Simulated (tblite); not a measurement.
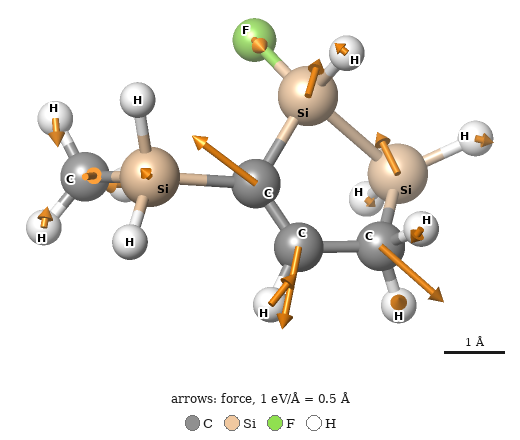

Starting geometry of C4H11FSi3 with the computed forces as orange arrows. Style: ball-and-stick. Shown at a tilt.

Level of theory: GFN2-xTB geometry optimisation, gas phase (tblite 0.8.0). 

### What follows when this structure is relaxed?

It isn't relaxed: the largest force vector, on a C atom, is 2.93 eV/Å. The final displacements have little in common with the starting forces (cosine between the two patterns 0.14). Over 150 geometry steps the energy falls by 77.9 kJ/mol. An H atom moves most after the best rigid fit: 1.29 Å. By element the largest moves are H 1.29 Å, F 0.77 Å, Si 0.38 Å, C 0.27 Å. Among the contacts that change: C–Si 1.856 → 1.919 Å, C–H 1.140 → 1.086 Å, C–C 1.447 → 1.501 Å, C–Si 1.842 → 1.893 Å. Among the angles between lasting bonds that change: Si–Si–H 110.1° → 124.7°, F–Si–H 115.3° → 100.8°, Si–Si–H 110.4° → 119.5°. Among other motions, torsion angles change about C–Si by about 60°, C–Si by about 30°, Si–Si by about 30°.

Time and hardware: the GFN2-xTB geometry optimisation behind this (19 atoms in its input) took 2.7 s of wall time on one thread of Arm Neoverse N1, with a peak memory of 0.18 GiB. The host was shared, so the time is rough.
